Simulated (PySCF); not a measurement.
## Electronic structure of H$_{2}$Si···H$_{2}$ (charge +1, doublet) in real space

Input

```
{"job": {"kind": "sp", "xc": "wB97X", "basis": "ma-def2-TZVP", "d3": "d3bj", "grid": 2}, "charge": 1, "multiplicity": 2}
Si     0.647821     0.078476    -0.139611
H      0.254805     0.209240    -1.566455
H     -0.647444    -1.025877     0.504314
H      0.572901     1.220447     0.807840
H     -1.123180    -0.401988     0.302769
```

Run with:

```sh
OMP_NUM_THREADS=1 python redox_run.py task.json out
```

Geometry: PBE0-D3(BJ)/def2-SVP.

The calculation used DFT single point, gas phase, functional wB97X in PySCF.

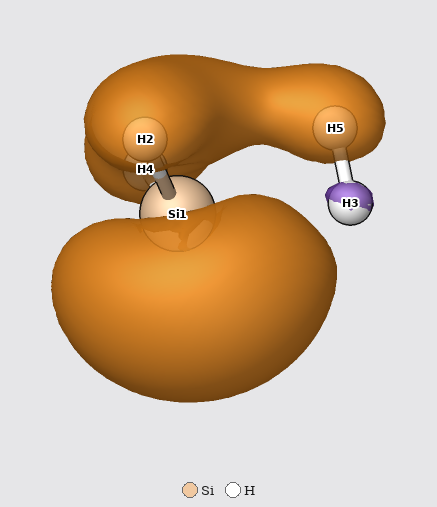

Figure 1. Isosurfaces of the spin density at +0.015 (orange) and −0.015 e/Å³ (purple), seen from one side.

### Where is the unpaired spin?

The unpaired spin (1 electron) lies mostly on Si1 (about 0.8), in electrons by Hirshfeld's partition.

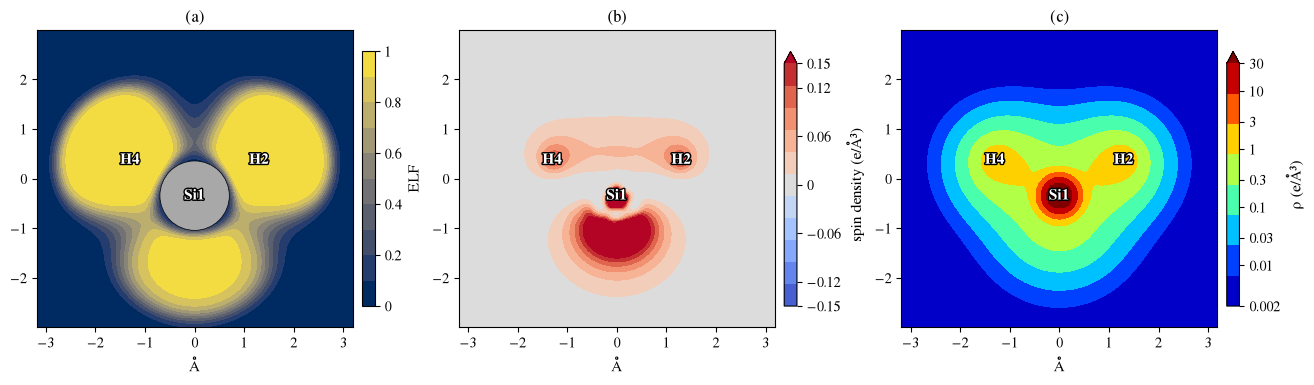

Figure 2. (a) electron localisation function; (b) spin density (α minus β); (c) electron density on the plane of atoms H2, Si1 and H4. Grey discs cover the atomic cores in the ELF map.

### What does the map show?

Atoms in the plane: Si and H.
Si–H (1.49 Å): ρ is about 0.86 e/Å³ halfway; the ELF climbs to about 1 towards the hydrogen, as it does in any bond to H.
The ELF also peaks beside Si1, away from the bonds: non-bonding electrons, paired or unpaired.

The PySCF run behind this (5 atoms in its input) needed 1.8 s of wall time on one thread of Arm Neoverse V1, with a peak memory of 0.31 GiB. The host was shared, so the time is rough.
